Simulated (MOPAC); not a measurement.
**Run report: Si3NH6Cl, frequency calculation (part 1 of 3)**

System: Si3NH6Cl.
Method: PM6-D3, closed shell, dispersion D3 (MOPAC 23.2.5).

The geometry was optimised with PM6-D3.

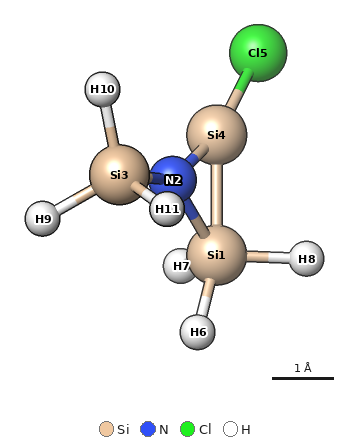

**Figure 1.** The structure as given in the input (ball-and-stick view, seen at an oblique angle; atoms are numbered from 1 in the order of the input). Bond lengths as drawn: Cl–Si 2.01 Å, H–Si 1.47 to 1.50 Å, N–Si 1.69 to 1.83 Å and Si–Si 2.00 Å.

**Input file (clh6nsi3.mop)**
```
PM6-D3 FORCE THERMO(298,398,100) AUX(PRECISION=6) T=10M THREADS=1


Si    -1.348299 +1    -0.132741 +1     0.357887 +1
N      0.396695 +1     0.077921 +1    -0.162248 +1
Si     2.009125 +1    -0.337219 +1     0.364439 +1
Si    -0.651783 +1     0.806237 +1    -1.269622 +1
Cl    -1.408127 +1     1.798891 +1    -2.844897 +1
H     -1.228175 +1    -0.896076 +1     1.617593 +1
H     -2.126267 +1     1.074149 +1     0.776229 +1
H     -2.244601 +1    -0.998165 +1    -0.469216 +1
H      2.291259 +1     0.230375 +1     1.693660 +1
H      2.976770 +1     0.213516 +1    -0.601460 +1
H      2.181726 +1    -1.798382 +1     0.426316 +1
```

Command:
```bash
mopac clh6nsi3.mop
```

**Output**
```
MOPAC v23.2.5
PM6-D3 CALCULATION RESULTS

 *  PM6-D3     - CORRECT DISPERSION USING D3 METHOD
 *  FORCE      - FORCE CALCULATION SPECIFIED
 *  THREADS=1  - MULTI-THREADING NOT USED
 *  AUX        - OUTPUT AUXILIARY INFORMATION
 *  THERMO     - THERMODYNAMIC QUANTITIES TO BE CALCULATED
PM6-D3 FORCE THERMO(298,398,100) AUX(PRECISION=6) T=10M THREADS=1

   ATOM   CHEMICAL          X               Y               Z
  NUMBER   SYMBOL      (ANGSTROMS)     (ANGSTROMS)     (ANGSTROMS)

     1      Si         -1.34829900  *  -0.13274100  *   0.35788700  *
     2       N          0.39669500  *   0.07792100  *  -0.16224800  *
     3      Si          2.00912500  *  -0.33721900  *   0.36443900  *
     4      Si         -0.65178300  *   0.80623700  *  -1.26962200  *
     5      Cl         -1.40812700  *   1.79889100  *  -2.84489700  *
     6       H         -1.22817500  *  -0.89607600  *   1.61759300  *
     7       H         -2.12626700  *   1.07414900  *   0.77622900  *
     8       H         -2.24460100  *  -0.99816500  *  -0.46921600  *
     9       H          2.29125900  *   0.23037500  *   1.69366000  *
    10       H          2.97677000  *   0.21351600  *  -0.60146000  *
    11       H          2.18172600  *  -1.79838200  *   0.42631600  *

          CARTESIAN COORDINATES

    NO.       ATOM           X           Y           Z

     1        Si         -1.3483     -0.1327      0.3579
     2         N          0.3967      0.0779     -0.1622
     3        Si          2.0091     -0.3372      0.3644
     4        Si         -0.6518      0.8062     -1.2696
     5        Cl         -1.4081      1.7989     -2.8449
     6         H         -1.2282     -0.8961      1.6176
     7         H         -2.1263      1.0741      0.7762
     8         H         -2.2446     -0.9982     -0.4692
     9         H          2.2913      0.2304      1.6937
    10         H          2.9768      0.2135     -0.6015
    11         H          2.1817     -1.7984      0.4263

           Empirical Formula: H6 N Si3 Cl  =    11 atoms

      MOLECULAR POINT GROUP   :   Cs

      RHF CALCULATION, NO. OF DOUBLY OCCUPIED LEVELS = 15

          HEAT OF FORMATION =     -56.893041 KCALS/MOLE

          CARTESIAN COORDINATE DERIVATIVES

   NUMBER  ATOM         X            Y            Z

     1      Si     -0.006859     0.009284    -0.010939
     2       N      0.005880    -0.028906    -0.016559
     3      Si      0.000831     0.013987     0.016547
     4      Si      0.010222     0.008510     0.008227
     5      Cl      0.003526     0.006871    -0.000629
     6       H     -0.007813    -0.009800    -0.001881
     7       H     -0.024835    -0.006524     0.007463
     8       H      0.023726     0.014982    -0.011993
     9       H     -0.004980     0.006186    -0.000329
    10       H     -0.005402    -0.014828     0.004376
    11       H      0.005705     0.000239     0.005717

 DIPOLE           X         Y         Z       TOTAL
 POINT-CHG.    -0.444     0.417     0.001     0.610
 HYBRID         1.241    -0.997     0.000     1.592
 SUM            0.797    -0.579     0.001     0.985

          GRADIENT NORM =   0.06615

          TIME FOR SCF CALCULATION =    0.02

          TIME FOR DERIVATIVES     =    0.01

          MOLECULAR WEIGHT =  139.76

          ROTATIONAL CONSTANTS IN CM(-1)

          A =    0.11902751   B =    0.03450993   C =    0.02725879

           PRINCIPAL MOMENTS OF INERTIA IN UNITS OF 10**(-40)*GRAM-CM**2

          A =      235.1788   B =      811.1507   C =     1026.9257

          ORIENTATION OF MOLECULE IN FORCE CALCULATION

    NO.       ATOM         X         Y         Z

     1         Si      -1.4055    0.9666   -0.0031
     2          N       0.4275    0.9666   -0.0031
     3         Si       1.7654    2.0890   -0.0031
     4         Si      -0.1727   -0.6132    0.0008
     5         Cl      -0.3316   -2.6166    0.0061
     6          H      -1.7363    2.4069   -0.0086
     7          H      -2.1261    0.4579   -1.2109
     8          H      -2.1235    0.4668    1.2097
     9          H       1.7220    2.9598   -1.1899
    10          H       3.0239    1.3221   -0.0235
    11          H       1.7442    2.9317    1.2044

    FIRST DERIVATIVES WILL BE USED IN THE CALCULATION OF SECOND DERIVATIVES

          ESTIMATED TIME TO COMPLETE CALCULATION =        1.55 SECONDS

    FOR POINT-GROUP Cs   THERE ARE   2 UNIQUE SYMMETRY FUNCTIONS.

 STEP:   1 TIME =     0.02 SECS, INTEGRAL =      0.02 TIME LEFT:    599.95
 STEP:   2 TIME =     0.02 SECS, INTEGRAL =      0.05 TIME LEFT:    599.93
 STEP:   3 TIME =     0.03 SECS, INTEGRAL =      0.08 TIME LEFT:    599.90
 STEP:   4 TIME =     0.03 SECS, INTEGRAL =      0.11 TIME LEFT:    599.87
 STEP:   5 TIME =     0.02 SECS, INTEGRAL =      0.13 TIME LEFT:    599.84
 STEP:   6 TIME =     0.03 SECS, INTEGRAL =      0.16 TIME LEFT:    599.81
 STEP:   7 TIME =     0.03 SECS, INTEGRAL =      0.20 TIME LEFT:    599.78
 STEP:   8 TIME =     0.02 SECS, INTEGRAL =      0.22 TIME LEFT:    599.76
 STEP:   9 TIME =     0.03 SECS, INTEGRAL =      0.25 TIME LEFT:    599.73
 STEP:  10 TIME =     0.02 SECS, INTEGRAL =      0.27 TIME LEFT:    599.70
 STEP:  11 TIME =     0.03 SECS, INTEGRAL =      0.30 TIME LEFT:    599.67
 STEP:  12 TIME =     0.03 SECS, INTEGRAL =      0.34 TIME LEFT:    599.64
 STEP:  13 TIME =     0.02 SECS, INTEGRAL =      0.36 TIME LEFT:    599.62
 STEP:  14 TIME =     0.03 SECS, INTEGRAL =      0.39 TIME LEFT:    599.59
 STEP:  15 TIME =     0.02 SECS, INTEGRAL =      0.41 TIME LEFT:    599.56
 STEP:  16 TIME =     0.03 SECS, INTEGRAL =      0.45 TIME LEFT:    599.53
 STEP:  17 TIME =     0.02 SECS, INTEGRAL =      0.47 TIME LEFT:    599.51
 STEP:  18 TIME =     0.02 SECS, INTEGRAL =      0.49 TIME LEFT:    599.48
 STEP:  19 TIME =     0.03 SECS, INTEGRAL =      0.52 TIME LEFT:    599.45
 STEP:  20 TIME =     0.02 SECS, INTEGRAL =      0.55 TIME LEFT:    599.43
 STEP:  21 TIME =     0.02 SECS, INTEGRAL =      0.57 TIME LEFT:    599.41
 STEP:  22                       INTEGRAL =      0.57 TIME LEFT:    599.41
 STEP:  23                       INTEGRAL =      0.57 TIME LEFT:    599.41
 STEP:  24                       INTEGRAL =      0.57 TIME LEFT:    599.41
 STEP:  25 TIME =     0.02 SECS, INTEGRAL =      0.59 TIME LEFT:    599.38
 STEP:  26 TIME =     0.02 SECS, INTEGRAL =      0.62 TIME LEFT:    599.36
 STEP:  27 TIME =     0.03 SECS, INTEGRAL =      0.65 TIME LEFT:    599.33
 STEP:  28 TIME =     0.02 SECS, INTEGRAL =      0.67 TIME LEFT:    599.30
 STEP:  29 TIME =     0.02 SECS, INTEGRAL =      0.70 TIME LEFT:    599.28
 STEP:  30 TIME =     0.03 SECS, INTEGRAL =      0.73 TIME LEFT:    599.25
 STEP:  31                       INTEGRAL =      0.73 TIME LEFT:    599.25
 STEP:  32                       INTEGRAL =      0.73 TIME LEFT:    599.25
 STEP:  33                       INTEGRAL =      0.73 TIME LEFT:    599.25

(To convert to Hartree/Bohr^2, multiply by (10^(-21) x N x a0^2)/(4.184 x 627.51) =  0.0642)

           FORCE MATRIX IN MILLIDYNES/ANGSTROM

                 Si  1       N  2      Si  3      Si  4      Cl  5       H  6
 ------------------------------------------------------------------------------
    Si    1   7.834209
     N    2   2.546585   9.282245
    Si    3   0.484709   3.238127   8.826671
    Si    4   1.631632   4.391898   0.779804   7.356721
    Cl    5   0.117806   0.046987   0.069942   2.428057   2.474086
     H    6   2.511396   0.316728   0.028956   0.073474   0.010859   2.681275
     H    7   2.488879   0.205726   0.057702   0.212750   0.028342   0.202174
     H    8   2.489187   0.206163   0.057880   0.212191   0.028237   0.202087
     H    9   0.030710   0.236020   2.599754   0.026955   0.004691   0.008052
     H   10   0.024069   0.230141   2.589137   0.031419   0.005679   0.003957
     H   11   0.031115   0.236717   2.599673   0.027631   0.004709   0.007796

                  H  7       H  8       H  9       H 10       H 11
 ------------------------------------------------------------------
     H    7   2.595723
     H    8   0.162472   2.595723
     H    9   0.005135   0.004921   2.656021
     H   10   0.006016   0.006035   0.191412   2.657373
     H   11   0.004862   0.005197   0.191944   0.191732   2.656021

          HEAT OF FORMATION =     -56.893041 KCALS/MOLE

          ZERO POINT ENERGY      35.215 KCAL/MOL

           NORMAL COORDINATE ANALYSIS (Total motion = 1 Angstrom)

   Root No.       1         2         3         4         5         6         7         8

                 1 A"      1 A'      2 A"      2 A'      3 A"      4 A"      3 A'      4 A'

                  64.8      87.3      98.6     161.7     177.8     270.1     321.5     379.6

           1    0.0000   -0.0484    0.0000    0.0390    0.0000    0.0000   -0.0024   -0.0166
           2    0.0000    0.0449   -0.0001    0.0584   -0.0000    0.0000    0.0895    0.0280
           3    0.0050   -0.0002   -0.0262   -0.0001   -0.0097    0.0038   -0.0003   -0.0000
           4   -0.0000   -0.0435   -0.0000    0.0378   -0.0001   -0.0001   -0.0915    0.0034
           5    0.0000    0.0074    0.0001   -0.0591    0.0002    0.0002    0.0936   -0.0666
           6    0.0219   -0.0000    0.0329    0.0002    0.0694    0.0930   -0.0003    0.0002
           7    0.0000    0.0273    0.0000   -0.0302    0.0000    0.0000   -0.0204   -0.0563
           8   -0.0000   -0.0788   -0.0000    0.0277   -0.0000   -0.0000   -0.0110   -0.0513
           9   -0.0128    0.0002   -0.0209   -0.0001   -0.0146   -0.0037    0.0001    0.0000
          10   -0.0000   -0.0703   -0.0001   -0.0460    0.0000    0.0000    0.0763    0.0760
          11    0.0001    0.0223    0.0002   -0.0257   -0.0000   -0.0001   -0.0248   -0.0312
          12    0.0276   -0.0001    0.0881    0.0000   -0.0081   -0.0442    0.0001    0.0001
          13   -0.0000    0.0896    0.0000    0.0149   -0.0000   -0.0000   -0.0084    0.0018
          14   -0.0001    0.0095   -0.0001   -0.0386    0.0000    0.0000   -0.0765    0.0646
          15   -0.0218    0.0000   -0.0370    0.0001    0.0038    0.0058    0.0002   -0.0002
          16    0.0000   -0.0049    0.0001    0.1492   -0.0002    0.0002   -0.1253    0.1563
          17   -0.0001    0.0557   -0.0003    0.0856    0.0005   -0.0006    0.0561    0.0744
          18   -0.0185   -0.0003   -0.1437   -0.0000    0.2025   -0.2619   -0.0003    0.0000
          19    0.0157   -0.0676    0.0507   -0.0020    0.0936   -0.0174    0.0806   -0.0668
          20   -0.0155    0.0725   -0.0846    0.1229    0.1642   -0.1471   -0.0080    0.1085
          21    0.0016    0.0001   -0.0227   -0.0008   -0.1290    0.0666   -0.0024    0.0044
          22   -0.0157   -0.0678   -0.0506   -0.0019   -0.0933    0.0173    0.0805   -0.0667
          23    0.0155    0.0726    0.0845    0.1229   -0.1648    0.1475   -0.0080    0.1085
          24    0.0015   -0.0007   -0.0232    0.0004   -0.1284    0.0659    0.0024   -0.0049
          25    0.1288    0.0814   -0.1045   -0.0912   -0.0677   -0.0788    0.0677   -0.0951
          26   -0.2075   -0.0765    0.0746    0.0253   -0.0324   -0.0522   -0.0064   -0.0565
          27   -0.1660   -0.0006    0.0362    0.0001   -0.0359   -0.0390    0.0015   -0.0020
          28   -0.0002   -0.0240    0.0002    0.0226    0.0001    0.0001   -0.0947   -0.0280
          29    0.0006   -0.1634   -0.0004    0.1152   -0.0002   -0.0002   -0.1338   -0.0047
          30    0.2575    0.0005   -0.1820   -0.0003   -0.0678   -0.0583    0.0003   -0.0001
          31   -0.1285    0.0812    0.1045   -0.0911    0.0678    0.0789    0.0677   -0.0951
          32    0.2068   -0.0762   -0.0744    0.0252    0.0322    0.0520   -0.0063   -0.0566
          33   -0.1672    0.0010    0.0367   -0.0004   -0.0360   -0.0391   -0.0013    0.0021

   Root No.       9        10        11        12        13        14        15        16

                 5 A'      5 A"      6 A'      6 A"      7 A'      8 A'      9 A'     10 A'

                 434.5     506.1     606.8     648.8     655.4     748.1     857.0     915.2

           1    0.0809   -0.0000   -0.0143    0.0000    0.0296   -0.0216   -0.0091   -0.0007
           2   -0.0023    0.0001    0.0170    0.0000   -0.0266    0.0184   -0.0210   -0.0030
           3    0.0000    0.0327   -0.0000    0.0065    0.0001   -0.0001    0.0000   -0.0000
           4   -0.0351    0.0000    0.0071    0.0001    0.0347    0.0669   -0.0102   -0.0073
           5    0.0284   -0.0000   -0.0026   -0.0001    0.0340   -0.0502    0.0054    0.0076
           6   -0.0001   -0.0178   -0.0000   -0.0559   -0.0001    0.0002   -0.0000   -0.0000
           7   -0.0429   -0.0000    0.0137    0.0000   -0.0494   -0.0181    0.0027    0.0114
           8   -0.0286   -0.0000   -0.0170    0.0000   -0.0519    0.0019    0.0014   -0.0195
           9    0.0001   -0.0068   -0.0000    0.0315    0.0000    0.0000   -0.0000    0.0001
          10   -0.0331    0.0000    0.0027   -0.0000    0.0158    0.0048    0.0010   -0.0003
          11   -0.0139   -0.0000    0.0029   -0.0000    0.1184    0.0221   -0.0011   -0.0005
          12    0.0000   -0.0094    0.0000    0.0012   -0.0003   -0.0001    0.0000   -0.0000
          13    0.0065    0.0000    0.0004   -0.0001   -0.0049    0.0001   -0.0005   -0.0001
          14    0.0366    0.0000   -0.0011    0.0000   -0.0447   -0.0054   -0.0001   -0.0000
          15   -0.0001    0.0017    0.0000    0.0001    0.0001   -0.0000   -0.0000   -0.0000
          16   -0.1305    0.0001   -0.1611    0.0000    0.1799   -0.1940   -0.0739    0.0549
          17   -0.0605   -0.0003   -0.0239    0.0000    0.0143   -0.0296   -0.0303    0.0109
          18   -0.0000   -0.1125   -0.0000    0.0026    0.0001   -0.0001    0.0000   -0.0000
          19    0.1810    0.2810    0.0632    0.0647   -0.0464    0.1076    0.1869    0.0191
          20   -0.1227   -0.0728   -0.0763   -0.0298    0.0597   -0.0836    0.2752    0.0085
          21   -0.0140   -0.1176   -0.0096   -0.0225    0.0070   -0.0387   -0.2308   -0.0166
          22    0.1810   -0.2808    0.0633   -0.0647   -0.0463    0.1075    0.1865    0.0191
          23   -0.1227    0.0722   -0.0763    0.0298    0.0596   -0.0835    0.2762    0.0085
          24    0.0148   -0.1183    0.0102   -0.0227   -0.0073    0.0392    0.2298    0.0165
          25   -0.0204    0.0650   -0.1474   -0.2639   -0.1379    0.0687   -0.0025   -0.1251
          26   -0.0290    0.0476   -0.0297   -0.1880   -0.0819    0.0337   -0.0190    0.2906
          27    0.0005    0.0264   -0.0056   -0.0993   -0.0162    0.0221   -0.0146    0.2258
          28   -0.0681   -0.0000    0.1594    0.0001   -0.0097   -0.1171    0.0132   -0.0263
          29   -0.0680    0.0001    0.2304   -0.0002    0.0187   -0.1658    0.0187   -0.0720
          30    0.0002    0.0233   -0.0005   -0.0750   -0.0002    0.0004   -0.0000    0.0004
          31   -0.0205   -0.0650   -0.1474    0.2642   -0.1377    0.0687   -0.0025   -0.1245
          32   -0.0290   -0.0474   -0.0297    0.1875   -0.0817    0.0335   -0.0190    0.2894
          33   -0.0004    0.0265    0.0054   -0.0997    0.0163   -0.0220    0.0146   -0.2272

   Root No.      17        18        19        20        21        22        23        24

                 7 A"     11 A'      8 A"     12 A'     13 A'     14 A'      9 A"     15 A'

                 917.5     931.9     939.6     960.6    1161.6    2106.1    2118.8    2132.4
```

The MOPAC run behind this (11 atoms in its input) took 0.8 s (wall time) on one thread of Arm Neoverse N1. The host was shared with other jobs, which can slow a run.
